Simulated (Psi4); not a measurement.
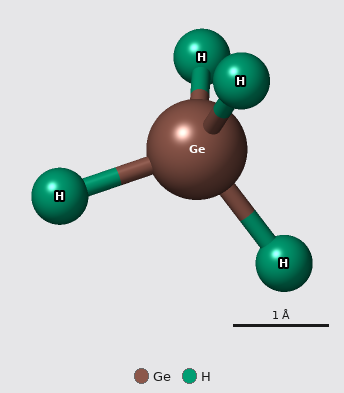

*The structure as given in the input (ball-and-stick view, seen at a tilt). Sticks mark near contacts.*

## Run report: GeH4, frequency calculation

GeH4, SMILES [GeH4], computed with B3LYP/def2-TZVP, RKS, dispersion D3(BJ) (Psi4 1.11).

The geometry was optimised with B3LYP/def2-TZVP.

Log:
```
gradient() will perform analytic gradient computation.

   => Loading Basis Set <=

    Name: DEF2-TZVP
    Role: ORBITAL
    Keyword: BASIS

   => B3LYP-D3(BJ): Empirical Dispersion <=

        s6 =       1.000000
        s8 =       1.988900
        a1 =       0.398100
        a2 =       4.421100

         ---------------------------------------------------------
                                   SCF
                              RKS Reference
                        1 Threads,   1525 MiB Core
         ---------------------------------------------------------

  ==> Geometry <==

    Molecular point group: c1
    Full point group: C1

    Geometry (in Angstrom), charge = 0, multiplicity = 1:

       Center              X                  Y                   Z               Mass
    ------------   -----------------  -----------------  -----------------  -----------------
         GE           0.000002469384     0.000006839288    -0.000262310611    73.921177761000
         H            1.149475469384    -0.757289160712     0.681192689389     1.007825032230
         H           -1.240313530616    -0.030134160712     0.905054689389     1.007825032230
         H           -0.329605530616    -0.669975160712    -1.342398310611     1.007825032230
         H            0.420262469384     1.456896839288    -0.224609310611     1.007825032230

  Running in c1 symmetry.

  Rotational constants: A =      2.67412  B =      2.66291  C =      2.64817 [cm^-1]
  Rotational constants: A =  80168.24875  B =  79832.06951  C =  79390.06374 [MHz]
  Nuclear repulsion =   45.389986401158851

  Charge       = 0
  Multiplicity = 1
  Electrons    = 36
  Nalpha       = 18
  Nbeta        = 18

  ==> Algorithm <==

  SCF Algorithm Type is DF.
  DIIS enabled.
  MOM disabled.
  Fractional occupation disabled.
  Guess Type is SAD.
  Energy threshold   = 1.00e-08
  Density threshold  = 1.00e-08
  Integral threshold = 1.00e-12

  ==> Primary Basis <==

  Basis Set: DEF2-TZVP
    Blend: DEF2-TZVP
    Number of shells: 32
    Number of basis functions: 72
    Number of Cartesian functions: 79
    Spherical Harmonics?: true
    Max angular momentum: 3

  ==> DFT Potential <==

   => LibXC <=

    Version 7.1.2

   => Composite Functional: B3LYP-D3BJ2B <=

    B3LYP-d3bj2b Hyb-GGA Exchange-Correlation Functional

    Deriv               =              1
    GGA                 =           TRUE
    Meta                =          FALSE

    Exchange Hybrid     =           TRUE
    MP2 Hybrid          =          FALSE

   => Exchange Functionals <=

    0.0800   Slater exchange
    0.7200         Becke 88

   => Exact (HF) Exchange <=

    0.2000               HF

   => Correlation Functionals <=

    0.1900   Vosko, Wilk & Nusair (VWN5_RPA)
    0.8100   Lee, Yang & Parr

   => LibXC Density Thresholds  <==

    XC_HYB_GGA_XC_B3LYP:  1.00E-15

   => Molecular Quadrature <=

    Radial Scheme          =       TREUTLER
    Pruning Scheme         =           NONE
    Nuclear Scheme         =       TREUTLER

    Blocking Scheme        =         OCTREE
    BS radius alpha        =              1
    Pruning alpha          =              1
    Radial Points          =             75
    Spherical Points       =            302
    Total Points           =         109092
    Total Blocks           =            881
    Max Points             =            256
    Max Functions          =             72
    Weights Tolerance      =       1.00E-15

   => Loading Basis Set <=

    Name: (DEF2-TZVP AUX)
    Role: JKFIT
    Keyword: DF_BASIS_SCF

  ==> Integral Setup <==

  DFHelper Memory: AOs need 0.015 GiB; user supplied 0.912 GiB.
  SCF_SUBTYPE=INCORE selected. In-core MEM_DF algorithm will be used.
  Using in-core AOs.

  ==> MemDFJK: Density-Fitted J/K Matrices <==

    J tasked:                   Yes
    K tasked:                   Yes
    wK tasked:                   No
    Memory [MiB]:               934
    Algorithm:                 Core
    Schwarz Cutoff:           1E-12
    Mask sparsity (%):       0.0000
    Fitting Condition:        1E-10

   => Auxiliary Basis Set <=

  Basis Set: (DEF2-TZVP AUX)
    Blend: DEF2-UNIVERSAL-JKFIT
    Number of shells: 84
    Number of basis functions: 338
    Number of Cartesian functions: 451
    Spherical Harmonics?: true
    Max angular momentum: 5

  Cached 100.0% of DFT collocation blocks in 0.205 [GiB].

  Minimum eigenvalue in the overlap matrix is 1.2770763257E-02.
  Reciprocal condition number of the overlap matrix is 2.6547283429E-03.
    Using symmetric orthogonalization.

  ==> Pre-Iterations <==

  SCF Guess: Superposition of Atomic Densities via on-the-fly atomic UHF (no occupation information).

   -------------------------
    Irrep   Nso     Nmo
   -------------------------
     A         72      72
   -------------------------
    Total      72      72
   -------------------------

  ==> Iterations <==

                           Total Energy        Delta E     RMS |[F,P]|

   @DF-RKS iter SAD: -2076.22181563370259   -2.07622e+03   0.00000e+00
   @DF-RKS iter   1: -2077.65358484787066   -1.43177e+00   4.43473e-02 DIIS/ADIIS
   @DF-RKS iter   2: -2065.81455880040085    1.18390e+01   1.37549e-01 ADIIS
   @DF-RKS iter   3: -2078.82405663327108   -1.30095e+01   2.92567e-02 DIIS/ADIIS
   @DF-RKS iter   4: -2079.44257066896398   -6.18514e-01   1.85028e-03 DIIS/ADIIS
   @DF-RKS iter   5: -2079.44440908713750   -1.83842e-03   3.80558e-04 DIIS/ADIIS
   @DF-RKS iter   6: -2079.44494696679931   -5.37880e-04   1.44627e-05 DIIS
   @DF-RKS iter   7: -2079.44494728972859   -3.22929e-07   4.79502e-07 DIIS
   @DF-RKS iter   8: -2079.44494729080634   -1.07775e-09   7.93763e-08 DIIS
   @DF-RKS iter   9: -2079.44494729082498   -1.86446e-11   2.69941e-08 DIIS
   @DF-RKS iter  10: -2079.44494729082635   -1.36424e-12   1.76750e-09 DIIS
  Energy and wave function converged.

  ==> Post-Iterations <==

   Electrons on quadrature grid:
      Ntotal   =   36.0000002241 ; deviation = 2.241e-07

    Orbital Energies [Eh]
    ---------------------

    Doubly Occupied:

       1A   -398.734242     2A    -49.778140     3A    -44.298583
       4A    -44.298570     5A    -44.298550     6A     -6.212853
       7A     -4.384285     8A     -4.384246     9A     -4.384213
      10A     -1.208073    11A     -1.208067    12A     -1.208019
      13A     -1.205350    14A     -1.205293    15A     -0.566169
      16A     -0.348325    17A     -0.347125    18A     -0.346697

    Virtual:

      19A      0.025579    20A      0.042208    21A      0.043049
      22A      0.044081    23A      0.167573    24A      0.167868
      25A      0.191700    26A      0.192247    27A      0.192434
      28A      0.262875    29A      0.376637    30A      0.377494
      31A      0.378196    32A      0.454365    33A      0.505932
      34A      0.506357    35A      0.507237    36A      0.861848
      37A      0.862097    38A      0.905031    39A      0.905595
      40A      0.906261    41A      0.976407    42A      0.977114
      43A      0.977941    44A      1.137612    45A      1.138262
      46A      1.141765    47A      1.237771    48A      1.766304
      49A      1.771994    50A      1.773160    51A      1.796102
      52A      1.800442    53A      1.964954    54A      1.968706
      55A      1.974709    56A      2.230953    57A      2.291906
      58A      2.293557    59A      2.294241    60A      2.494737
      61A      2.599558    62A      2.601743    63A      2.604233
      64A      2.630741    65A      2.631362    66A      2.874994
      67A      2.875396    68A      2.876526    69A      4.322395
      70A      4.325494    71A      4.327550    72A      5.570070

    Final Occupation by Irrep:
              A
    DOCC [    18 ]
    NA   [    18 ]
    NB   [    18 ]

  @DF-RKS Final Energy: -2079.44494729082635

   => Energetics <=

    Nuclear Repulsion Energy =             45.3899864011588505
    One-Electron Energy =               -2987.2926294485505423
    Two-Electron Energy =                 927.2572596448445665
    DFT Exchange-Correlation Energy =     -64.7963823481621404
    Empirical Dispersion Energy =          -0.0031815401165961
    VV10 Nonlocal Energy =                  0.0000000000000000
    Total Energy =                      -2079.4449472908263488

Computation Completed

Properties will be evaluated at   0.000000,   0.000000,   0.000000 [a0]

Properties computed using the SCF density matrix

 Multipole Moments:

 ------------------------------------------------------------------------------------
     Multipole            Electronic (a.u.)      Nuclear  (a.u.)        Total (a.u.)
 ------------------------------------------------------------------------------------

 L = 1.  Multiply by 2.5417464519 to convert [e a0] to [Debye]
 Dipole X            :          0.0004363           -0.0001929            0.0002433
 Dipole Y            :          0.0014031           -0.0005344            0.0008687
 Dipole Z            :         -0.0279170            0.0204956           -0.0074214
 Magnitude           :                                                    0.0074760

 ------------------------------------------------------------------------------------

	total time  =          2 seconds =       0.03 minutes

         ------------------------------------------------------------
                                   SCF GRAD
         ------------------------------------------------------------

  ==> Geometry <==

    Molecular point group: c1
    Full point group: C1

    Geometry (in Angstrom), charge = 0, multiplicity = 1:

       Center              X                  Y                   Z               Mass
    ------------   -----------------  -----------------  -----------------  -----------------
         GE           0.000002469384     0.000006839288    -0.000262310611    73.921177761000
         H            1.149475469384    -0.757289160712     0.681192689389     1.007825032230
         H           -1.240313530616    -0.030134160712     0.905054689389     1.007825032230
         H           -0.329605530616    -0.669975160712    -1.342398310611     1.007825032230
         H            0.420262469384     1.456896839288    -0.224609310611     1.007825032230

  Nuclear repulsion =   45.389986401158851

  ==> Basis Set <==

  Basis Set: DEF2-TZVP
    Blend: DEF2-TZVP
    Number of shells: 32
    Number of basis functions: 72
    Number of Cartesian functions: 79
    Spherical Harmonics?: true
    Max angular momentum: 3

  ==> DFJKGrad: Density-Fitted SCF Gradients <==

    Gradient:                    1
    J tasked:                  Yes
    K tasked:                  Yes
    wK tasked:                  No
    Integrals threads:           1
    Memory [MiB]:             1144
    Schwarz Cutoff:          1E-12
    Fitting Condition:       1E-10

   => Auxiliary Basis Set <=

  Basis Set: (DEF2-TZVP AUX)
    Blend: DEF2-UNIVERSAL-JKFIT
    Number of shells: 84
    Number of basis functions: 338
    Number of Cartesian functions: 451
    Spherical Harmonics?: true
    Max angular momentum: 5

  ==> DFT Potential <==

   => LibXC <=

    Version 7.1.2

   => Composite Functional: B3LYP-D3BJ2B <=

    B3LYP-d3bj2b Hyb-GGA Exchange-Correlation Functional

    Deriv               =              1
    GGA                 =           TRUE
    Meta                =          FALSE

    Exchange Hybrid     =           TRUE
    MP2 Hybrid          =          FALSE

   => Exchange Functionals <=

    0.0800   Slater exchange
    0.7200         Becke 88

   => Exact (HF) Exchange <=

    0.2000               HF

   => Correlation Functionals <=

    0.1900   Vosko, Wilk & Nusair (VWN5_RPA)
    0.8100   Lee, Yang & Parr

   => LibXC Density Thresholds  <==

    XC_HYB_GGA_XC_B3LYP:  1.00E-15

   => Molecular Quadrature <=

    Radial Scheme          =       TREUTLER
    Pruning Scheme         =           NONE
    Nuclear Scheme         =       TREUTLER

    Blocking Scheme        =         OCTREE
    BS radius alpha        =              1
    Pruning alpha          =              1
    Radial Points          =             75
    Spherical Points       =            302
    Total Points           =         109092
    Total Blocks           =            881
    Max Points             =            256
    Max Functions          =             72
    Weights Tolerance      =       1.00E-15

  -Total Gradient:
     Atom            X                  Y                   Z
    ------   -----------------  -----------------  -----------------
       1        0.000217369178     0.000825776060    -0.000907641744
       2        0.000058514047     0.000187966600     0.000024366961
       3        0.000101274713     0.000259454173    -0.000006837747
       4       -0.000118907477    -0.000401570746     0.000086531216
       5       -0.000257292734    -0.000874491753     0.000801058434

	total time  =          1 seconds =       0.02 minutes
```

Standard output:
```
---------------------
  #    meV     cm^-1
---------------------
  0    3.9i     31.8i
  1    3.3i     26.9i
  2    2.1i     17.3i
  3    0.5i      4.4i
  4    0.3i      2.6i
  5    0.7       5.4
  6  102.1     823.4
  7  102.1     823.6
  8  102.1     823.8
  9  114.4     922.9
 10  114.5     923.6
 11  266.3    2147.9
 12  266.9    2152.7
 13  267.0    2153.5
 14  267.0    2153.8
---------------------
Zero-point energy: 0.802 eV
```

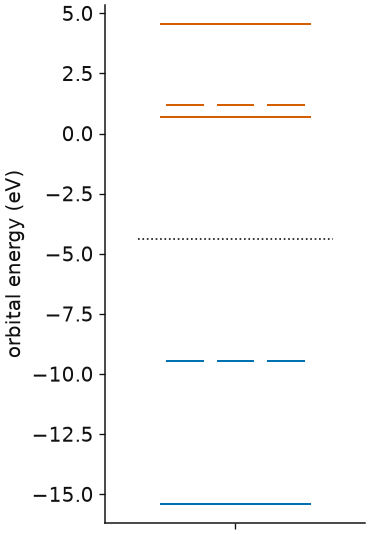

*Orbital energies near the frontier; the dotted line parts filled from empty levels, and levels within 0.02 eV of each other stand side by side.*

Highest filled −9.45 eV, lowest empty 0.69 eV, 10.14 eV apart.

This output came from the following input.

Input (run.py):
```python
import numpy as np
from ase.calculators.psi4 import Psi4
from ase import Atoms
from ase.vibrations import Vibrations

a = Atoms(['Ge', 'H', 'H', 'H', 'H'], positions=[
    [0.000096, 0.000102, -0.000002],
    [1.149569, -0.757194, 0.681453],
    [-1.240220, -0.030039, 0.905315],
    [-0.329512, -0.669880, -1.342138],
    [0.420356, 1.456992, -0.244349],
])
calc = Psi4(atoms=a, method='b3lyp-d3(bj)', basis='def2-TZVP', memory='1600MB', num_threads=1, charge=0, multiplicity=1, label='calc')
a.calc = calc

vib = Vibrations(a, delta=0.02)
vib.run()
vib.summary()
```

Run as:
```bash
python run.py
```

Results in brief:

- outcome: converged
- total energy: −2079.444963 hartree
- dispersion energy: −0.003181 hartree
- basis functions: 72
- HOMO: −9.45 eV
- LUMO: 0.69 eV
- dipole moment: 0.00 D
- hardware: 1 thread of Intel Xeon (Granite Rapids), 64 GiB of memory available, shared host
- wall time: 92 s
- peak memory: 0.97 GiB
